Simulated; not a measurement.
# Geometry relaxation, with input and output: Sr$_{4}$Ti$_{3}$NbO$_{12}$ (part 1 of 3)

- system: Sr$_{4}$Ti$_{3}$NbO$_{12}$ (P4/m, 20 atoms in the cell)
- method: DFT PBEsol, scalar-relativistic, plane waves, PAW, no spin polarisation

The structure was built on a prototype by a generator; it need not be a known phase. Figures and captions count atoms from 1; the log counts them from 0 in places.

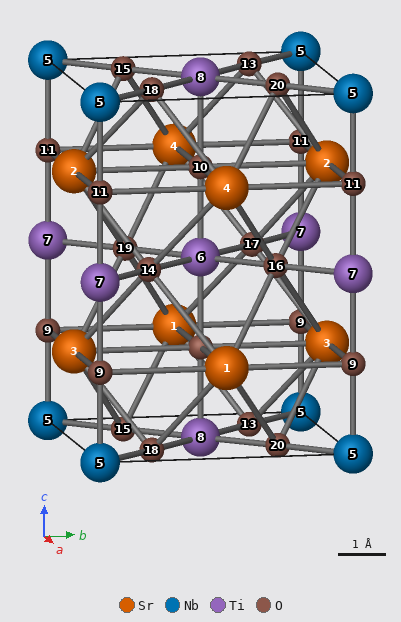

Figure 1. The structure as given in the input (ball-and-stick view of the cell of the calculation, seen slightly off an axis; atoms are numbered from 1 in the order of the input).

**The input**
```yaml
crystal:
  lattice:
    - [5.51749883, 0.0, 0.0]
    - [0.0, 5.51749883, 0.0]
    - [0.0, 0.0, 7.80519341]
  atoms:
    - { symbol: Sr, position: [0.0, 0.5, 0.25] }
    - { symbol: Sr, position: [0.5, 0.0, 0.75] }
    - { symbol: Sr, position: [0.5, 0.0, 0.25] }
    - { symbol: Sr, position: [0.0, 0.5, 0.75] }
    - { symbol: Nb, position: [0.0, 0.0, 0.0] }
    - { symbol: Ti, position: [0.5, 0.5, 0.5] }
    - { symbol: Ti, position: [0.0, 0.0, 0.5] }
    - { symbol: Ti, position: [0.5, 0.5, 0.0] }
    - { symbol: O, position: [0.0, 0.0, 0.25] }
    - { symbol: O, position: [0.5, 0.5, 0.75] }
    - { symbol: O, position: [0.0, 0.0, 0.75] }
    - { symbol: O, position: [0.5, 0.5, 0.25] }
    - { symbol: O, position: [0.2451, 0.7451, 0.0] }
    - { symbol: O, position: [0.7451, 0.2451, 0.5] }
    - { symbol: O, position: [0.2549, 0.2451, 0.0] }
    - { symbol: O, position: [0.7549, 0.7451, 0.5] }
    - { symbol: O, position: [0.2549, 0.7549, 0.5] }
    - { symbol: O, position: [0.7549, 0.2549, 0.0] }
    - { symbol: O, position: [0.2451, 0.2549, 0.5] }
    - { symbol: O, position: [0.7451, 0.7549, 0.0] }
basis:
  ecutwfc: 420
kpoints:
  mp_grid: { grid: [6, 6, 6] }
hamiltonian:
  xc: pbesol
scf:
  occupations: { method: gaussian, width: 0.1 }
output:
  forces: true
  stress: true
  eigenvalues: true
  write_density: true
  write_potential: true
  elf: true
  volumetric_format: npy
relax:
  adjacent_minimum: "off"
  f_tol: 0.005
  max_steps: 80
  cell: { stress_tol: 0.05 }
```

Hardware: 4 threads of Intel Xeon @ 2.70GHz, 189 GiB of memory available, shared host.

Launch command:
```bash
dft run input.yaml --threads 4 --pin off --max-ram 10240MiB --backend cpu --events-out ev --progress --plain --runs-dir out
```

**Output**
```
Engine: dft, x86_64-unknown-linux-gnu
Pseudopotentials: kind: paw
Pseudopotential: Sr, paw, valence charge 10, recommended cutoff 420 eV (normal), Sr.paw
Pseudopotential: Nb, paw, valence charge 13, recommended cutoff 420 eV (normal), Nb.paw
Pseudopotential: Ti, paw, valence charge 12, recommended cutoff 420 eV (normal), Ti.paw
Pseudopotential: O, paw, valence charge 6, recommended cutoff 420 eV (normal), O.paw
Functional definition: PBEsol
  exchange = pbesol_x
  correlation = pbesol_c
Crystal: 20 atoms, lattice volume = 237.612 Å³
Basis set: ecut = 420 eV, 4623 PW (Γ), exchange–correlation on 80×80×108 points (8 copies of the dense FFT grid, shifted against one another)
Bands: 101, of which v1, the nominal top of the filled ones, is band 81 counted from 1 (80 counted from 0)
Symmetry: 8 space group operations
Space group: P4/m (ITA 83), of the structure as read, at distance tolerance 6.2e-5 Å
k-points: 44 of 216
Non-local potential: Sr, projectors of the file, l = 0: 3, l = 1: 2, l = 2: 2
Non-local potential: Nb, projectors of the file, l = 0: 3, l = 1: 2, l = 2: 2, l = 3: 1
Non-local potential: Ti, projectors of the file, l = 0: 3, l = 1: 2, l = 2: 3, l = 3: 1
Non-local potential: O, projectors of the file, l = 0: 2, l = 1: 2, l = 2: 1
PAW form: soft (Blöchl's): semilocal exchange-correlation on the pseudo side does not see the compensation charge
PAW frozen core: Sr, regenerated for the run's functional, and the local potential with it (the file was generated under x = pbe(κ = 0.804, μ = 0.2195149727645171), c = pbe(β = 0.06672455060314922))
PAW frozen core: Nb, regenerated for the run's functional, and the local potential with it (the file was generated under x = pbe(κ = 0.804, μ = 0.2195149727645171), c = pbe(β = 0.06672455060314922))
PAW frozen core: Ti, regenerated for the run's functional, and the local potential with it (the file was generated under x = pbe(κ = 0.804, μ = 0.2195149727645171), c = pbe(β = 0.06672455060314922))
PAW frozen core: O, regenerated for the run's functional, and the local potential with it (the file was generated under x = pbe(κ = 0.804, μ = 0.2195149727645171), c = pbe(β = 0.06672455060314922))
PAW one-centre angular grid: Sr, 110 points (default); XC on 64 Gauss nodes
PAW one-centre angular grid: Nb, 590 points (default); XC on 64 Gauss nodes
PAW one-centre angular grid: Ti, 590 points (default); XC on 64 Gauss nodes
PAW one-centre angular grid: O, 110 points (default); XC on 64 Gauss nodes
Initial density: superposition of atomic densities (neutral atoms: chi_scale 0, normalization atom), corrected by the library's trained network
Initial wavefunctions: pseudopotential atomic-orbital guess
Functional: x = pbesol(κ = 0.804, μ = 0.12345679012345678), c = pbesol(β = 0.046)
SCF iter   1: F=—  HF=-32649.272123 eV  |F-HF|=—  |Δ(HF+E_count)|=         —  Δρ=2.03e-2  dr2=1.01e0  ethr=1.77e-3  ⟨swp⟩=8.6  Hψ=22221  notcnv=0  defer=60
preconditioner: auto → Kerker (q_TF=auto, 2.557 Å⁻¹)  [metal: Δε(μ)=0.030 eV  Ē_g=12.622 eV  σ=0.100 eV  W_gap=0.17  n_scr=66 (ndim 8)  ℏωp=26.5 eV  f_vac=0.000  D(μ)=4.03/eV (n_scr^D=20)]
SCF iter   2: F=—  HF=-32649.099928 eV  |F-HF|=—  |Δ(HF+E_count)|=   1.72e-1  Δρ=6.72e-3  dr2=1.81e-1  ethr=6.28e-4  ⟨swp⟩=2.4  Hψ=6789  notcnv=0  defer=520
SCF iter   3: F=—  HF=-32649.073102 eV  |F-HF|=—  |Δ(HF+E_count)|=   2.68e-2  Δρ=1.88e-3  dr2=2.80e-2  ethr=1.12e-4  ⟨swp⟩=2.0  Hψ=5397  notcnv=0  defer=520
SCF iter   4: F=—  HF=-32649.068956 eV  |F-HF|=—  |Δ(HF+E_count)|=   4.15e-3  Δρ=4.36e-4  dr2=3.81e-3  ethr=1.74e-5  ⟨swp⟩=2.0  Hψ=5157  notcnv=0  defer=520
SCF iter   5: F=—  HF=-32649.068259 eV  |F-HF|=—  |Δ(HF+E_count)|=   6.98e-4  Δρ=2.13e-4  dr2=6.26e-4  ethr=2.37e-6  ⟨swp⟩=2.1  Hψ=5278  notcnv=0  defer=540
SCF iter   6: F=—  HF=-32649.068132 eV  |F-HF|=—  |Δ(HF+E_count)|=   1.27e-4  Δρ=8.79e-5  dr2=3.01e-5  ethr=3.89e-7  ⟨swp⟩=2.0  Hψ=5979  notcnv=0  defer=542
SCF iter   7: F=—  HF=-32649.067933 eV  |F-HF|=—  |Δ(HF+E_count)|=   1.99e-4  Δρ=3.66e-5  dr2=3.10e-6  ethr=1.87e-8  ⟨swp⟩=2.0  Hψ=7521  notcnv=0  defer=582
SCF iter   8: F=—  HF=-32649.067933 eV  |F-HF|=—  |Δ(HF+E_count)|=   6.96e-9  Δρ=9.75e-6  dr2=3.21e-7  ethr=1.92e-9  ⟨swp⟩=2.0  Hψ=6453  notcnv=0  defer=582
SCF iter   9: F=-32649.067933 eV  HF=-32649.067933 eV  |F-HF|=1.63e-9  |Δ(HF+E_count)|=   5.75e-8  Δρ=2.63e-6  dr2=2.06e-8  ethr=6.21e-11  ⟨swp⟩=18.3  Hψ=40235  notcnv=0
SCF 1 converged in 9 iterations: F = -32649.067933 eV  dr2 = 2.06e-8
  greatest PAW one-centre occupation: 0.999 electrons in one spin orbital (limit 2), on the Ti atom at site 5 (counted from 0), in its partial waves of l = 0
relax step   1: F+E_penalty+E_count = -32649.06793273 eV  Δ(F+E_penalty+E_count) = +0.000e0 eV  max|allowed force component| = 5.321e-1 eV/Å  Δτ_max = 0.0000 Å  P = +3.622 GPa  Ω = 237.612 Å³  (9 SCF iters, dr2 threshold 1.00e-7 eV, accepted)
Crystal: 20 atoms, lattice volume = 241.960 Å³
Basis set: ecut = 420 eV, 4767 PW (Γ), exchange–correlation on 80×80×108 points (8 copies of the dense FFT grid, shifted against one another)
Initial density: handed on by an earlier stage of this run
Initial wavefunctions: those handed on with the density
SCF iter   1: F=—  HF=-32649.890826 eV  |F-HF|=—  |Δ(HF+E_count)|=         —  Δρ=2.40e-2  dr2=5.43e0  ethr=3.10e-3  ⟨swp⟩=11.1  Hψ=21596  notcnv=0  defer=32
preconditioner: auto → Kerker (q_TF=auto, 2.549 Å⁻¹)  [metal: Δε(μ)=0.035 eV  Ē_g=12.592 eV  σ=0.100 eV  W_gap=0.19  n_scr=66 (ndim 8)  ℏωp=26.3 eV  f_vac=0.003  D(μ)=4.19/eV (n_scr^D=20)]
SCF iter   2: F=—  HF=-32649.459213 eV  |F-HF|=—  |Δ(HF+E_count)|=   4.32e-1  Δρ=1.39e-2  dr2=2.96e0  ethr=3.10e-3  ⟨swp⟩=2.0  Hψ=5451  notcnv=0  defer=475
SCF iter   3: F=—  HF=-32649.002165 eV  |F-HF|=—  |Δ(HF+E_count)|=   4.57e-1  Δρ=5.31e-3  dr2=3.46e-1  ethr=1.84e-3  ⟨swp⟩=2.7  Hψ=7016  notcnv=0  defer=518
SCF iter   4: F=—  HF=-32648.941982 eV  |F-HF|=—  |Δ(HF+E_count)|=   6.02e-2  Δρ=3.13e-3  dr2=7.39e-2  ethr=2.15e-4  ⟨swp⟩=2.2  Hψ=6258  notcnv=0  defer=539
SCF iter   5: F=—  HF=-32648.923091 eV  |F-HF|=—  |Δ(HF+E_count)|=   1.89e-2  Δρ=1.01e-3  dr2=9.86e-3  ethr=4.59e-5  ⟨swp⟩=2.1  Hψ=6247  notcnv=0  defer=530
SCF iter   6: F=—  HF=-32648.921836 eV  |F-HF|=—  |Δ(HF+E_count)|=   1.26e-3  Δρ=3.78e-4  dr2=6.54e-4  ethr=6.12e-6  ⟨swp⟩=2.0  Hψ=6005  notcnv=0  defer=530
SCF iter   7: F=—  HF=-32648.921678 eV  |F-HF|=—  |Δ(HF+E_count)|=   1.58e-4  Δρ=1.51e-4  dr2=7.71e-5  ethr=4.06e-7  ⟨swp⟩=2.0  Hψ=5659  notcnv=0  defer=533
SCF iter   8: F=—  HF=-32648.921682 eV  |F-HF|=—  |Δ(HF+E_count)|=   4.83e-6  Δρ=6.30e-5  dr2=1.27e-5  ethr=4.79e-8  ⟨swp⟩=2.0  Hψ=6469  notcnv=0  defer=535
SCF iter   9: F=-32648.921682 eV  HF=-32648.921683 eV  |F-HF|=6.88e-7  |Δ(HF+E_count)|=   4.36e-7  Δρ=2.23e-5  dr2=1.70e-6  ethr=1.24e-9  ⟨swp⟩=19.3  Hψ=45078  notcnv=0
SCF 2 converged in 9 iterations: F = -32648.921682 eV  dr2 = 1.70e-6
[... from here on the iterations of each SCF are left out, up to the last one ...]
relax step   2: F+E_penalty+E_count = -32648.92168208 eV  Δ(F+E_penalty+E_count) = +1.463e-1 eV  max|allowed force component| = 1.032e0 eV/Å  Δτ_max = 0.1917 Å  P = +0.505 GPa  Ω = 241.960 Å³  energy of the carried Pulay correction = -1.699e-2 eV  (9 SCF iters, dr2 threshold 2.00e-6 eV, rejected (line search))
Crystal: 20 atoms, lattice volume = 242.015 Å³
preconditioner: auto → Kerker (q_TF=auto, 2.549 Å⁻¹)  [metal: Δε(μ)=0.041 eV  Ē_g=12.661 eV  σ=0.100 eV  W_gap=0.23  n_scr=66 (ndim 8)  ℏωp=26.3 eV  f_vac=0.000  D(μ)=3.14/eV (n_scr^D=14)]
SCF 3 converged in 13 iterations: F = -32649.183281 eV  dr2 = 6.99e-11
relax step   3: F+E_penalty+E_count = -32649.18328054 eV  Δ(F+E_penalty+E_count) = -1.153e-1 eV  max|allowed force component| = 5.617e-2 eV/Å  Δτ_max = 0.0685 Å  P = -0.286 GPa  Ω = 242.015 Å³  energy of the carried Pulay correction = -1.720e-2 eV  (13 SCF iters, accepted)
Crystal: 20 atoms, lattice volume = 241.784 Å³
Basis set: ecut = 420 eV, 4751 PW (Γ), exchange–correlation on 80×80×108 points (8 copies of the dense FFT grid, shifted against one another)
preconditioner: auto → Kerker (q_TF=auto, 2.550 Å⁻¹)  [metal: Δε(μ)=0.040 eV  Ē_g=12.645 eV  σ=0.100 eV  W_gap=0.22  n_scr=66 (ndim 8)  ℏωp=26.3 eV  f_vac=0.000  D(μ)=3.66/eV (n_scr^D=20)]
SCF 4 converged in 6 iterations: F = -32649.186252 eV  dr2 = 7.15e-8
relax step   4: F+E_penalty+E_count = -32649.18625178 eV  Δ(F+E_penalty+E_count) = -2.971e-3 eV  max|allowed force component| = 4.442e-2 eV/Å  Δτ_max = 0.0105 Å  P = -0.107 GPa  Ω = 241.784 Å³  energy of the carried Pulay correction = -1.630e-2 eV  (6 SCF iters, dr2 threshold 2.07e-7 eV, accepted)
Crystal: 20 atoms, lattice volume = 239.741 Å³
Basis set: ecut = 420 eV, 4687 PW (Γ), exchange–correlation on 80×80×108 points (8 copies of the dense FFT grid, shifted against one another)
preconditioner: auto → Kerker (q_TF=auto, 2.553 Å⁻¹)  [metal: Δε(μ)=0.040 eV  Ē_g=12.683 eV  σ=0.100 eV  W_gap=0.22  n_scr=66 (ndim 8)  ℏωp=26.4 eV  f_vac=0.000  D(μ)=3.79/eV (n_scr^D=20)]
SCF 5 converged in 8 iterations: F = -32649.225617 eV  dr2 = 2.63e-8
relax step   5: F+E_penalty+E_count = -32649.22561695 eV  Δ(F+E_penalty+E_count) = -3.937e-2 eV  max|allowed force component| = 2.441e-1 eV/Å  Δτ_max = 0.1487 Å  P = +1.212 GPa  Ω = 239.741 Å³  energy of the carried Pulay correction = -8.355e-3 eV  (8 SCF iters, dr2 threshold 1.23e-7 eV, accepted)
Crystal: 20 atoms, lattice volume = 237.966 Å³
Basis set: ecut = 420 eV, 4607 PW (Γ), exchange–correlation on 80×80×108 points (8 copies of the dense FFT grid, shifted against one another)
preconditioner: auto → Kerker (q_TF=auto, 2.556 Å⁻¹)  [metal: Δε(μ)=0.016 eV  Ē_g=12.652 eV  σ=0.100 eV  W_gap=0.09  n_scr=66 (ndim 8)  ℏωp=26.5 eV  f_vac=0.000  D(μ)=4.02/eV (n_scr^D=20)]
SCF 6 converged in 8 iterations: F = -32649.181224 eV  dr2 = 5.10e-7
relax step   6: F+E_penalty+E_count = -32649.18122445 eV  Δ(F+E_penalty+E_count) = +4.439e-2 eV  max|allowed force component| = 5.965e-1 eV/Å  Δτ_max = 0.1942 Å  P = +1.738 GPa  Ω = 237.966 Å³  energy of the carried Pulay correction = -1.396e-3 eV  (8 SCF iters, dr2 threshold 2.00e-6 eV, rejected (line search))
Crystal: 20 atoms, lattice volume = 240.624 Å³
Basis set: ecut = 420 eV, 4719 PW (Γ), exchange–correlation on 80×80×108 points (8 copies of the dense FFT grid, shifted against one another)
preconditioner: auto → Kerker (q_TF=auto, 2.552 Å⁻¹)  [metal: Δε(μ)=0.003 eV  Ē_g=12.584 eV  σ=0.100 eV  W_gap=0.02  n_scr=66 (ndim 8)  ℏωp=26.3 eV  f_vac=0.000  D(μ)=4.24/eV (n_scr^D=20)]
SCF 7 converged in 12 iterations: F = -32649.254171 eV  dr2 = 2.61e-11
relax step   7: F+E_penalty+E_count = -32649.25417131 eV  Δ(F+E_penalty+E_count) = -2.855e-2 eV  max|allowed force component| = 1.885e-2 eV/Å  Δτ_max = 0.0959 Å  P = +0.027 GPa  Ω = 240.624 Å³  energy of the carried Pulay correction = -1.180e-2 eV  (12 SCF iters, accepted)
Crystal: 20 atoms, lattice volume = 240.572 Å³
Basis set: ecut = 420 eV, 4703 PW (Γ), exchange–correlation on 80×80×108 points (8 copies of the dense FFT grid, shifted against one another)
preconditioner: auto → Kerker (q_TF=auto, 2.552 Å⁻¹)  [metal: Δε(μ)=0.003 eV  Ē_g=12.605 eV  σ=0.100 eV  W_gap=0.02  n_scr=66 (ndim 8)  ℏωp=26.3 eV  f_vac=0.000  D(μ)=4.09/eV (n_scr^D=20)]
SCF 8 converged in 7 iterations: F = -32649.255044 eV  dr2 = 1.06e-8
relax step   8: F+E_penalty+E_count = -32649.25504420 eV  Δ(F+E_penalty+E_count) = -8.729e-4 eV  max|allowed force component| = 5.986e-3 eV/Å  Δτ_max = 0.0153 Å  P = +0.043 GPa  Ω = 240.572 Å³  energy of the carried Pulay correction = -1.160e-2 eV  (7 SCF iters, dr2 threshold 1.83e-7 eV, accepted)
Crystal: 20 atoms, lattice volume = 240.540 Å³
preconditioner: auto → Kerker (q_TF=auto, 2.552 Å⁻¹)  [metal: Δε(μ)=0.012 eV  Ē_g=12.600 eV  σ=0.100 eV  W_gap=0.07  n_scr=66 (ndim 8)  ℏωp=26.3 eV  f_vac=0.000  D(μ)=4.19/eV (n_scr^D=20)]
SCF 9 converged in 7 iterations: F = -32649.255275 eV  dr2 = 1.25e-8
relax step   9: F+E_penalty+E_count = -32649.25527513 eV  Δ(F+E_penalty+E_count) = -2.309e-4 eV  max|allowed force component| = 1.012e-2 eV/Å  Δτ_max = 0.0081 Å  P = +0.030 GPa  Ω = 240.540 Å³  energy of the carried Pulay correction = -1.147e-2 eV  (7 SCF iters, dr2 threshold 6.12e-8 eV, accepted)
Crystal: 20 atoms, lattice volume = 240.592 Å³
preconditioner: auto → Kerker (q_TF=auto, 2.552 Å⁻¹)  [metal: Δε(μ)=0.003 eV  Ē_g=12.600 eV  σ=0.100 eV  W_gap=0.02  n_scr=66 (ndim 8)  ℏωp=26.3 eV  f_vac=0.000  D(μ)=4.10/eV (n_scr^D=20)]
SCF 10 converged in 7 iterations: F = -32649.255122 eV  dr2 = 3.84e-9
relax step  10: F+E_penalty+E_count = -32649.25512209 eV  Δ(F+E_penalty+E_count) = +1.530e-4 eV  max|allowed force component| = 2.235e-3 eV/Å  Δτ_max = 0.0018 Å  P = -0.003 GPa  Ω = 240.592 Å³  energy of the carried Pulay correction = -1.167e-2 eV  (7 SCF iters, dr2 threshold 1.46e-8 eV, accepted)
Initial wavefunctions: pseudopotential atomic-orbital guess (no wavefunctions were taken with the density)
preconditioner: auto → Kerker (q_TF=auto, 2.552 Å⁻¹)  [metal: Δε(μ)=0.003 eV  Ē_g=12.600 eV  σ=0.100 eV  W_gap=0.02  n_scr=66 (ndim 8)  ℏωp=26.3 eV  f_vac=0.000  D(μ)=4.13/eV (n_scr^D=20)]
SCF 11 converged in 6 iterations: F = -32649.268111 eV  dr2 = 1.37e-10
relax step  11: F+E_penalty+E_count = -32649.26811103 eV  Δ(F+E_penalty+E_count) = -1.299e-2 eV  max|allowed force component| = 2.442e-3 eV/Å  Δτ_max = 0.0000 Å  P = +0.093 GPa  Ω = 240.592 Å³  stress off target by 1.56e-1 GPa  SCF on the basis re-selected at this cell (its energy is not comparable with the rows above)  (6 SCF iters)
basis re-selected at this cell: Δ(F+E_penalty+E_count) = -1.299e-2 eV, ΔP = +0.096 GPa vs the last step (what re-selecting the basis moved, of the pressure what is left beyond the Pulay correction that the steps carried, after the strain that the cell walked since its last selection, with what the two solves' SCF thresholds leave and, on support functions, any second-order correction that the steps lacked; it is no measure of the basis error at this ecutwfc). This SCF's stress stands 1.56e-1 GPa from its target on what of the cell is left free (relax.cell.stress_tol is 5.00e-2 GPa) and its largest allowed force component is 2.44e-3 eV/Å (relax.f_tol is 5.00e-3 eV/Å): not within both, so this SCF does not close the relaxation
Crystal: 20 atoms, lattice volume = 240.708 Å³
preconditioner: auto → Kerker (q_TF=auto, 2.551 Å⁻¹)  [metal: Δε(μ)=0.003 eV  Ē_g=12.595 eV  σ=0.100 eV  W_gap=0.01  n_scr=66 (ndim 8)  ℏωp=26.3 eV  f_vac=0.000  D(μ)=4.13/eV (n_scr^D=20)]
SCF 12 converged in 6 iterations: F = -32649.267708 eV  dr2 = 8.53e-10
relax step  12: F+E_penalty+E_count = -32649.26770798 eV  Δ(F+E_penalty+E_count) = +4.031e-4 eV  max|allowed force component| = 4.895e-4 eV/Å  Δτ_max = 0.0003 Å  P = -0.000 GPa  Ω = 240.708 Å³  energy of the carried Pulay correction = -4.551e-4 eV  (6 SCF iters, dr2 threshold 6.07e-8 eV, accepted)
iter 1 solved again at ethr=5.47e-7 eV; its pass at ethr=3.10e-3 eV (dr2=8.81e-4 eV) is discarded
SCF iter   1: F=—  HF=-32649.268295 eV  |F-HF|=—  |Δ(HF+E_count)|=         —  Δρ=2.29e-5  dr2=1.26e-7  ethr=5.47e-7  ⟨swp⟩=3.6  Hψ=32693  notcnv=0
eigensolver tolerance schedule: the retry pair's looser diagonalisation over-reported the residual by 7004.28 of it (diagonalisation noise at an unbounded share of the residual, at the tolerance the schedule requests for it); recorded, not acted on — ethr = c·dr2/N_el stays at c = 1.0e-1
preconditioner: auto → Kerker (q_TF=auto, 2.551 Å⁻¹)  [metal: Δε(μ)=0.002 eV  Ē_g=12.596 eV  σ=0.100 eV  W_gap=0.01  n_scr=66 (ndim 8)  ℏωp=26.3 eV  f_vac=0.000  D(μ)=4.13/eV (n_scr^D=20)]
SCF iter   2: F=—  HF=-32649.268199 eV  |F-HF|=—  |Δ(HF+E_count)|=   9.62e-5  Δρ=1.19e-5  dr2=3.62e-8  ethr=7.81e-11  ⟨swp⟩=4.1  Hψ=12074  notcnv=0
SCF iter   3: F=—  HF=-32649.268200 eV  |F-HF|=—  |Δ(HF+E_count)|=   6.71e-7  Δρ=7.30e-6  dr2=1.06e-8  ethr=2.25e-11  ⟨swp⟩=2.0  Hψ=5600  notcnv=0
SCF iter   4: F=—  HF=-32649.268200 eV  |F-HF|=—  |Δ(HF+E_count)|=   4.33e-7  Δρ=7.95e-7  dr2=3.55e-10  ethr=6.57e-12  ⟨swp⟩=2.0  Hψ=6648  notcnv=0
iter 5 did not close the SCF: its close was put off for the readings that it lacked (scf_convergence_deferred on its scf_iter line)
SCF iter   5: F=-32649.268200 eV  HF=-32649.268200 eV  |F-HF|=2.91e-11  |Δ(HF+E_count)|=   4.24e-9  Δρ=1.40e-7  dr2=7.30e-11  ethr=1.00e-12  ⟨swp⟩=1.0  Hψ=4444  notcnv=0
iter 6 did not close the SCF: its close was put off for the readings that it lacked (scf_convergence_deferred on its scf_iter line)
SCF iter   6: F=-32649.268200 eV  HF=-32649.268200 eV  |F-HF|=3.64e-12  |Δ(HF+E_count)|=  1.09e-11  Δρ=5.65e-8  dr2=1.09e-11  ethr=1.00e-12  ⟨swp⟩=1.0  Hψ=4444  notcnv=0
iter 7 did not close the SCF: its close was put off for the readings that it lacked (scf_convergence_deferred on its scf_iter line)
SCF iter   7: F=-32649.268200 eV  HF=-32649.268200 eV  |F-HF|=3.64e-12  |Δ(HF+E_count)|=  3.64e-12  Δρ=1.32e-8  dr2=5.12e-13  ethr=1.00e-12  ⟨swp⟩=1.0  Hψ=4444  notcnv=0
iter 8 did not close the SCF: its close was put off for the readings that it lacked (scf_convergence_deferred on its scf_iter line)
SCF iter   8: F=-32649.268200 eV  HF=-32649.268200 eV  |F-HF|=0.00e0  |Δ(HF+E_count)|=  3.64e-12  Δρ=4.71e-9  dr2=1.05e-13  ethr=1.00e-12  ⟨swp⟩=1.0  Hψ=4444  notcnv=0
SCF iter   9: F=-32649.268200 eV  HF=-32649.268200 eV  |F-HF|=3.64e-12  |Δ(HF+E_count)|=  7.28e-12  Δρ=4.38e-9  dr2=5.83e-14  ethr=1.00e-12  ⟨swp⟩=6.0  Hψ=17961  notcnv=0
SCF 13 converged in 9 iterations: F = -32649.268200 eV  dr2 = 5.83e-14
relax step  13: F+E_penalty+E_count = -32649.26820019 eV  Δ(F+E_penalty+E_count) = -4.922e-4 eV  max|allowed force component| = 4.971e-4 eV/Å  Δτ_max = 0.0000 Å  P = +0.001 GPa  Ω = 240.708 Å³  stress off target by 3.44e-3 GPa  SCF on the basis re-selected at this cell (its energy is not comparable with the rows above)  (9 SCF iters)
```

Time and hardware: the PBEsol cell relaxation behind this (20 atoms in its input) took 8.3 min of wall time on 4 threads of Intel Xeon at 2.7 GHz. The machine was shared, so the time is rough. The program was a development build.
